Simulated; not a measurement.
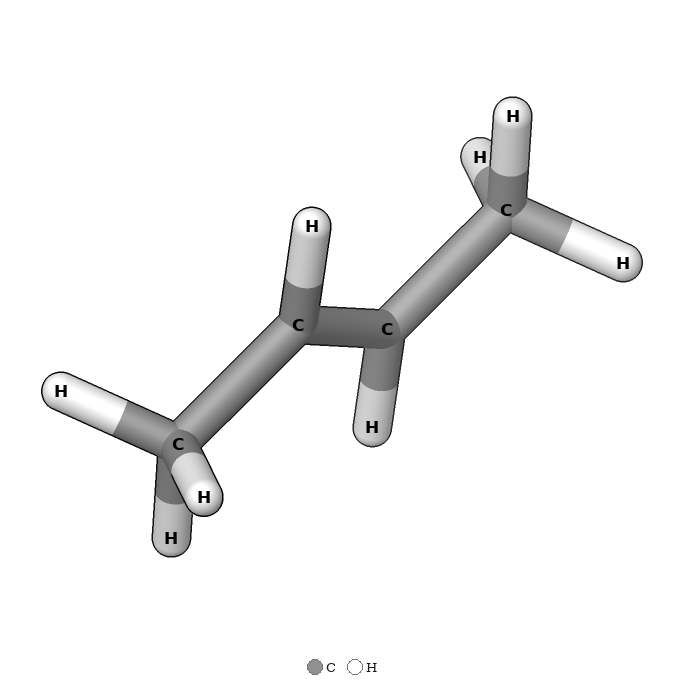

The picture shows the input geometry.

The calculation was set up as follows.

```yaml
crystal:
  periodic: [false, false, false]
  atoms:
    - {symbol: C, position_ang: [-1.357231, 1.361242, 0.322189]}
    - {symbol: C, position_ang: [-0.620624, 0.069620, 0.224432]}
    - {symbol: C, position_ang: [0.620528, -0.069651, -0.224717]}
    - {symbol: C, position_ang: [1.357252, -1.361235, -0.322123]}
    - {symbol: H, position_ang: [-2.275090, 1.340561, -0.274295]}
    - {symbol: H, position_ang: [-1.659861, 1.568227, 1.353823]}
    - {symbol: H, position_ang: [-0.745099, 2.195841, -0.025806]}
    - {symbol: H, position_ang: [-1.157036, -0.820938, 0.551401]}
    - {symbol: H, position_ang: [1.156915, 0.820894, -0.551758]}
    - {symbol: H, position_ang: [1.660914, -1.567924, -1.353507]}
    - {symbol: H, position_ang: [2.274524, -1.340707, 0.275280]}
    - {symbol: H, position_ang: [0.744808, -2.195940, 0.025073]}
basis:
  gaussian: {orbitals: "6-31G*"}
hamiltonian: {xc: {name: PBE}, dispersion: d4}
md: {timestep: 0.5 fs, n_steps: 20, ensemble: nvt_langevin, temperature: 1000, initial_velocities: maxwell_boltzmann, friction: 0.01, seed: 858}
```

Command:

```sh
dft run in.yaml --threads 4 --pin off --events-out ev --progress --plain --max-ram 10444MiB
```

What the program printed (its end):

```
mean field -4271.29853023 eV, -156.9673257958 hartree, gradient 8.1e-6 eV, S^2 0.000000; 1 other end points of the search recorded, 0 dependent functions left out
the calculation of the forces begins
reference -4271.29855254 eV, -156.9673266156 hartree; 16, 16 occupied and 60, 60 virtual orbitals, 1020 factors
md step    20: t =    10.00 fs  T =   520.4 K  F+E_penalty+E_count = -4271.47619997 eV  E_kin = 0.807271 eV  (47 SCF iters, 3 dispersion substeps)
Total energy: -4271.47622228 eV, -156.9738558583 hartree
Atom 0 at    -1.387188     1.357841     0.410824 Å, force     0.419528     0.611937    -0.730907 eV/Å
Atom 1 at    -0.560278     0.131797     0.238865 Å, force     1.336718     1.428825     0.126607 eV/Å
Atom 2 at     0.709958    -0.074795    -0.172561 Å, force     0.548320     1.242686    -0.413613 eV/Å
Atom 3 at     1.280607    -1.435814    -0.405177 Å, force     0.578259     0.235644    -0.718659 eV/Å
Atom 4 at    -2.316154     1.142424    -0.044909 Å, force    -1.639375    -0.460000    -1.131584 eV/Å
Atom 5 at    -1.780424     1.737599     1.350474 Å, force     0.717028    -0.245021     1.192015 eV/Å
Atom 6 at    -1.034436     2.217082    -0.146661 Å, force     0.602104     0.601736    -0.173181 eV/Å
Atom 7 at    -1.153068    -0.720185     0.331271 Å, force    -0.948847    -2.104981     0.623075 eV/Å
Atom 8 at     1.425787     0.735016    -0.571973 Å, force    -1.131567    -0.536257     1.017215 eV/Å
Atom 9 at     1.588827    -1.383925    -1.498479 Å, force    -0.115974    -0.812806     0.805367 eV/Å
Atom 10 at     2.210312    -1.642904     0.201877 Å, force    -0.598427     0.153048    -0.386160 eV/Å
Atom 11 at     0.524197    -2.216197    -0.205447 Å, force     0.232231    -0.114811    -0.210176 eV/Å
Dipole moment:    -0.050573    -0.005810    -0.054238 e Å
```

The calculation finished and met its thresholds.

The run behind this (12 atoms in its input) took 15 s of wall time on 4 threads of Arm Neoverse V1. The host was shared with other jobs. The program was a development build.
